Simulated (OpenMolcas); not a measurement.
**GaH2O (SMILES [O][GaH2]) at UHF/ANO-RCC-MB (DKH4, Cholesky decomposition, population LoProp)**

Aim: the electrostatic solvation energy at fixed shape (PCM, methanol) of GaH2O at UHF/ANO-RCC-MB (DKH4, Cholesky decomposition, population LoProp), from 2 runs. 

The calculation is run with OpenMolcas 26.06.

6 further runs of the same task are left out: 6 set aside as unsound or not needed.

## (1) The system as given

GaH2O has 4 atoms, charge 0, and is taken as a doublet. SMILES: `[O][GaH2]`. The coordinates come from a PBE0-D4/def2-TZVP relaxation.

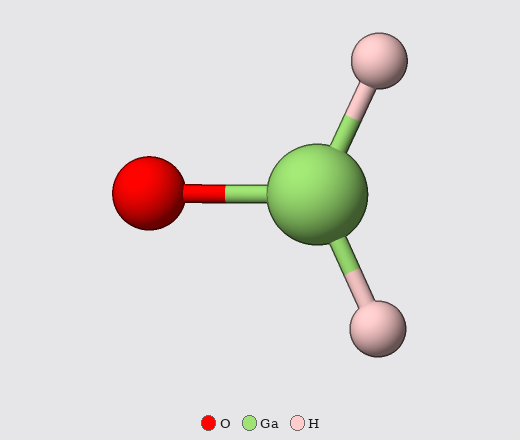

Viewed from a chosen angle; oxygen red, gallium green, hydrogen pink.

## (2) The charge distribution at UHF/ANO-RCC-MB (DKH4, Cholesky decomposition, population LoProp)

The input, test.inp:

```
&gateway
  xbas
  O.ANO-RCC-MB
  Ga.ANO-RCC-MB
  H.ANO-RCC-MB
  End of Basis
  zmat
  O1
  Ga2 1 1.794293
  H3 2 1.555674 1 114.9213
  H4 2 1.555771 3 130.15392 1 -179.99401
  End of ZMAT

&seward
  high
  relativistic = R04O02
  expert

&scf
  uhf
  spin = 2
  prorbitals = 1

&loprop
  nofield
```

Command:

```sh
$ export MOLCAS_MEM=1860
$ pymolcas test.inp > test.log
```

Log:

```text
--- Start Module: gateway ---

                                              &GATEWAY

                       available to each process: 1.9 GB of memory, 1 thread

++    Symmetry information:
      ---------------------

                    Character Table for C1

                             E
                    a        1  x, y, xy, Rz, z, xz, Ry, yz, Rx, I
--

++    Basis set information:
      ----------------------

      Basis set label: O.ANO-RCC...2S1P.

      Electronic valence basis set:
      ------------------
      Associated Effective Charge   8.000000 au
      Associated Actual Charge      8.000000 au
      Nuclear Model: Point charge

      Shell  nPrim  nBasis  Cartesian Spherical Contaminant
         s      14       2        X
         p       9       1        X

      Basis set label: GA.ANO-RCC...4S3P1D.

      Electronic valence basis set:
      ------------------
      Associated Effective Charge  31.000000 au
      Associated Actual Charge     31.000000 au
      Nuclear Model: Point charge

      Shell  nPrim  nBasis  Cartesian Spherical Contaminant
         s      20       4        X
         p      17       3        X
         d      11       1                 X

      Basis set label: H.ANO-RCC...1S.

      Electronic valence basis set:
      ------------------
      Associated Effective Charge   1.000000 au
      Associated Actual Charge      1.000000 au
      Nuclear Model: Point charge

      Shell  nPrim  nBasis  Cartesian Spherical Contaminant
         s       8       1        X
--

++    Molecular structure info:
      -------------------------

                    ************************************************
                    **** Cartesian Coordinates / bohr, angstrom ****
                    ************************************************

     Center  Label                x              y              z                     x              y              z
        1      O1               0.000000       0.000000       0.000000              0.000000       0.000000       0.000000
        2      GA2              0.000000       0.000000       3.390722              0.000000       0.000000       1.794293
        3      H3               2.666066       0.000000       4.629474              1.410821       0.000000       2.449812
        4      H4              -2.666157       0.000235       4.629713             -1.410869       0.000124       2.449939

                    ***************************************
                    *    InterNuclear Distances / bohr    *
                    ***************************************

               1 O1            2 GA2           3 H3            4 H4
    1 O1       0.000000
    2 GA2      3.390722        0.000000
    3 H3       5.342278        2.939798        0.000000
    4 H4       5.342531        2.939981        5.332222        0.000000

                    *******************************************
                    *    InterNuclear Distances / angstrom    *
                    *******************************************

               1 O1            2 GA2           3 H3            4 H4
    1 O1       0.000000
    2 GA2      1.794293        0.000000
    3 H3       2.827012        1.555674        0.000000
    4 H4       2.827145        1.555771        2.821691        0.000000

                    **************************************
                    *    Valence Bond Angles / degree    *
                    **************************************
                          Atom centers                 Phi
                      3 H3       2 GA2      4 H4       130.15
--

            Nuclear Potential Energy             97.41243068 au

--- Stop Module: gateway /rc=_RC_ALL_IS_WELL_ ---

--- Start Module: seward ---

                                              &SEWARD

                       available to each process: 1.9 GB of memory, 1 thread

 ###############################################################################
 ###    WARNING:  EXPERT option is ON!                                       ###
 ###############################################################################
               SEWARD will generate:
                  Multipole Moment integrals up to order  2
                  Kinetic Energy integrals
                  Nuclear Attraction integrals (point charge)
                  One-Electron Hamiltonian integrals
                  Velocity integrals
                  Relativistic Douglas-Kroll-Hess integrals:
                    - Parametrization         : OPT
                    - DKH order of Hamiltonian: 4
                    - DKH order of Properties : 2
                         - multipole moment operators
                         - electric potential operators
                         - contact operators
                  Orbital angular momentum around ( -0.0000   0.0000   2.7956 )
                  Velocity quadrupole around ( -0.0000   0.0000   2.7956 )
                  Atomic mean-field integrals
                  Cholesky decomposed two-electron repulsion integrals
                   - CD Threshold:   1.00E-08

                   Integrals are discarded if absolute value <: 1.00E-40
                   Integral cutoff threshold is set to       <: 1.00E-40

            Nuclear Potential Energy             97.41243068 au

      Basis set specifications :
      Symmetry species         a
      Basis functions           25

--- Stop Module: seward /rc=_RC_ALL_IS_WELL_ ---
--- Module seward spent 3 seconds ---

--- Start Module: scf ---

                                                &SCF

                       available to each process: 1.9 GB of memory, 1 thread

[... 14 lines left out ...]
      Nuclear repulsion energy =   97.41243068
[... 45 lines left out ...]
++ Convergence information
                               UHF SCF        iterations: Energy and convergence statistics
[... 21 lines left out ...]
       Convergence after  14 Iterations
[... 3 lines left out ...]
 *                                             SCF/KS-DFT Program, Final results                                             *
 *                                                       Final Results                                                       *
[... 145 lines left out ...]
      Title: Natural orbitals
[... 30 lines left out ...]
      Dipole Moment (debye):
[... 11 lines left out ...]
--- Stop Module: scf /rc=_RC_ALL_IS_WELL_ ---
--- Module scf spent 1 second ---

--- Start Module: loprop ---

                                              &LOPROP

                       available to each process: 1.9 GB of memory, 1 thread

  No dynamic properties will be computed.

  Expansion centers of the domains are for the
   atomic domains: the atom center
   bond domains  : the center of the bond

 Multipole moments will be processed up to order  2

 **********************************************************************************
 *                            The Localized properties                            *
 **********************************************************************************

 ====================
 ATOMIC DOMAIN: O1
 ====================
 Domain center:  :  0.00000000  0.00000000  0.00000000 / bohr
 Expansion center:  0.00000000  0.00000000  0.00000000 / bohr
 Total charge    : -0.36410462

 Electronic multipole moments:
Electronic Charge
 -8.36410462

Electronic Dipole
 -0.00000925 -0.00000037  0.36436971
... with nuclear contribution
 -0.00000925 -0.00000037  0.36436971

Electronic Quadrupole
 -3.51283438 -0.00003059  0.00000548 -4.20688787 -0.00000234 -4.99593476
... with nuclear contribution
 -3.51283438 -0.00003059  0.00000548 -4.20688787 -0.00000234 -4.99593476

Dipole magnitude:  0.36436971

 =========================
 BOND DOMAIN: GA2   ,O1
 =========================
 Domain center:  :  0.00000000  0.00000000  1.69536118 / bohr
 Expansion center:  0.00000000  0.00000000  1.69536118 / bohr
 Total charge    :  0.00000000

 Electronic multipole moments:
Electronic Charge
  0.00000000

Electronic Dipole
  0.00001276  0.00000068  0.28406557

Electronic Quadrupole
  0.32447533  0.00000015  0.00000390  0.32783932 -0.00000782  3.16691915

Dipole magnitude:  0.28406557

 ====================
 ATOMIC DOMAIN: GA2
 ====================
 Domain center:  :  0.00000000  0.00000000  3.39072236 / bohr
 Expansion center:  0.00000000  0.00000000  3.39072236 / bohr
 Total charge    :  0.48901328

 Electronic multipole moments:
Electronic Charge
-30.51098672

Electronic Dipole
  0.00004335  0.00001647 -0.28465175
... with nuclear contribution
  0.00004335  0.00001647 -0.28465175

Electronic Quadrupole
-12.70711552  0.00005557  0.00000988-11.44568609 -0.00001255-11.97560236
... with nuclear contribution
-12.70711552  0.00005557  0.00000988-11.44568609 -0.00001255-11.97560236

Dipole magnitude:  0.28465176

 =========================
 BOND DOMAIN: H3    ,GA2
 =========================
 Domain center:  :  1.33303284  0.00000000  4.01009804 / bohr
 Expansion center:  1.33303284  0.00000000  4.01009804 / bohr
 Total charge    :  0.00000000

 Electronic multipole moments:
Electronic Charge
  0.00000000

Electronic Dipole
 -0.63259055 -0.00000264 -0.32555351

Electronic Quadrupole
  1.65419549  0.00000833  0.77440405  0.11926327  0.00000173  0.40365270

Dipole magnitude:  0.71144634

 ====================
 ATOMIC DOMAIN: H3
 ====================
 Domain center:  :  2.66606567  0.00000000  4.62947373 / bohr
 Expansion center:  2.66606567  0.00000000  4.62947373 / bohr
 Total charge    : -0.06246309

 Electronic multipole moments:
Electronic Charge
 -1.06246309

Electronic Dipole
 -0.05089720  0.00000025 -0.02410642
... with nuclear contribution
 -0.05089720  0.00000025 -0.02410642

Electronic Quadrupole
 -1.40637907 -0.00000605 -0.38966239 -0.65210564 -0.00000202 -0.84501537
... with nuclear contribution
 -1.40637907 -0.00000605 -0.38966239 -0.65210564 -0.00000202 -0.84501537

Dipole magnitude:  0.05631736

 =========================
 BOND DOMAIN: H4    ,GA2
 =========================
 Domain center:  : -1.33307833  0.00011746  4.01021763 / bohr
 Expansion center: -1.33307833  0.00011746  4.01021763 / bohr
 Total charge    :  0.00000000

 Electronic multipole moments:
Electronic Charge
  0.00000000

Electronic Dipole
  0.63254979 -0.00005837 -0.32557317

Electronic Quadrupole
  1.65408935 -0.00014358 -0.77448976  0.11919204  0.00006997  0.40369101

Dipole magnitude:  0.71141910

 ====================
 ATOMIC DOMAIN: H4
 ====================
 Domain center:  : -2.66615665  0.00023492  4.62971289 / bohr
 Expansion center: -2.66615665  0.00023492  4.62971289 / bohr
 Total charge    : -0.06244557

 Electronic multipole moments:
Electronic Charge
 -1.06244557

Electronic Dipole
  0.05089919 -0.00000423 -0.02411108
... with nuclear contribution
  0.05089919 -0.00000423 -0.02411108

Electronic Quadrupole
 -1.40628227  0.00007250  0.38966584 -0.65211559 -0.00003636 -0.84506209
... with nuclear contribution
 -1.40628227  0.00007250  0.38966584 -0.65211559 -0.00003636 -0.84506209

Dipole magnitude:  0.05632114

 **********************************************************************************
 *                        The Molecular Multipole Moments                         *
 **********************************************************************************
 Expansion center: -0.00000222  0.00000573  2.78955073 / bohr

l=0

xyz    Nuclear        Electronic     Molecular

000     41.00000000    -41.00000000     -0.00000000

l=1

xyz    Nuclear        Electronic     Molecular

100     -0.00000000     -0.00003292     -0.00003292
010     -0.00000000     -0.00006289     -0.00006289
001      0.00000000      0.74427129      0.74427129

l=2

xyz    Nuclear        Electronic     Molecular

200     14.21629746    -34.41982361    -20.20352615
110     -0.00062633      0.00079430      0.00016796
101     -0.00080505      0.00084337      0.00003831
020      0.00000005    -16.39050065    -16.39050059
011      0.00043229     -0.00056845     -0.00013616
002     80.22788680   -102.75846192    -22.53057512

 **********************************************************************************
 *       Errors introduced by zeroing multipole moments greater than l =  1       *
 **********************************************************************************

l=2

  m     Original       New            Error            Percent

 -2      0.00016796      0.00021163     -0.00004366     26.00
 -1     -0.00013616     -0.00014678      0.00001061      7.80
  0     -2.44424801     -3.14158558      0.69733757     28.53
  1      0.00003831      0.00010130     -0.00006299    164.40
  2     -1.90651278     -2.40183754      0.49532476     25.98

Root mean square =       0.38252485

 **********************************************************************************
 *       Errors introduced by zeroing multipole moments greater than l =  0       *
 **********************************************************************************

l=1

  m     Original       New            Error            Percent

 -1     -0.00006289     -0.00001467     -0.00004822     76.67
  0      0.74427129      1.07983195     -0.33556066     45.09
  1     -0.00003292     -0.00004101      0.00000808     24.56

Root mean square =       0.19373604

l=2

  m     Original       New            Error            Percent

 -2      0.00016796      0.00003911      0.00012885     76.71
 -1     -0.00013616     -0.00003318     -0.00010298     75.63
  0     -2.44424801     -1.52163937     -0.92260864     37.75
  1      0.00003831     -0.00003323      0.00007154    186.74
  2     -1.90651278     -0.44393467     -1.46257811     76.71

Root mean square =       0.77334875
--- Stop Module: loprop /rc=_RC_ALL_IS_WELL_ ---

.##################.
.# Happy landing! #.
.##################.

    Timing: Wall=5.37 User=4.48 System=0.88
```

It took 5.7 s on 1 thread of Arm Neoverse V1, shared host; peak memory 0.22 GiB.

Atomic charges (e):

```tsv
atom	Mulliken	program's own
O1	-0.510	-0.364
Ga2	+0.681	+0.489
H3	-0.085	-0.062
H4	-0.085	-0.062
```

[end of part 1 of 2]
